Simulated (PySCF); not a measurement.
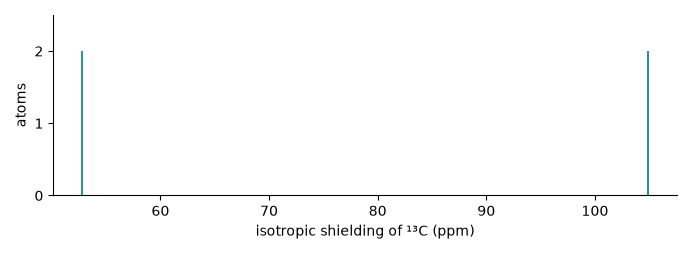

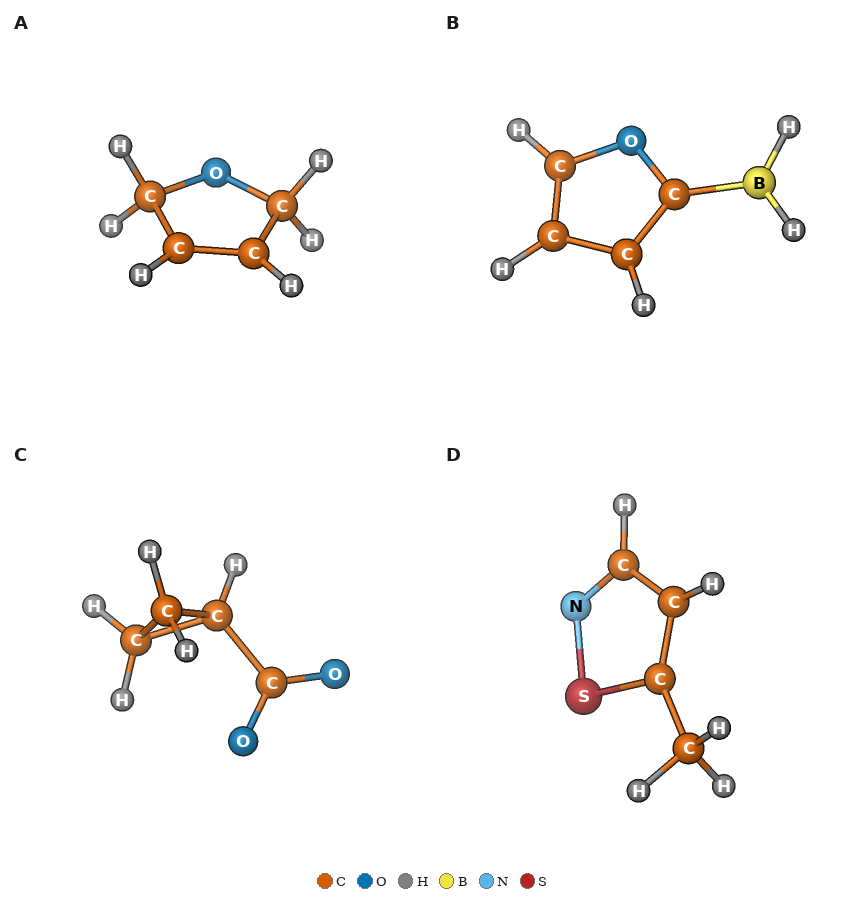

The sticks are computed shieldings of one of the molecules, for one fixed geometry (GFN2-xTB) with near-equal lines merged to their mean. Low shielding means a high chemical shift. Method: GIAO PBE0/pcSseg-1 NMR shielding, non-relativistic, gas phase (PySCF 2.14.0).

> Match the spectrum to a structure.

A, `C1=CCOC1`. Its 4 C atoms give lines at 52.7 (2 atoms), 104.9 (2 atoms) ppm.

The geometry is semi-empirical. Around B such bond lengths and angles can be off by a tenth of an ångström or more and by several degrees, and values that hang on the shape move with them.

Timing: 4 timed runs behind this (PBE0/pcSseg-1 NMR shielding; inputs of 11 atoms) needed 6.5 to 18 s of wall time each, on one thread (processor not recorded).
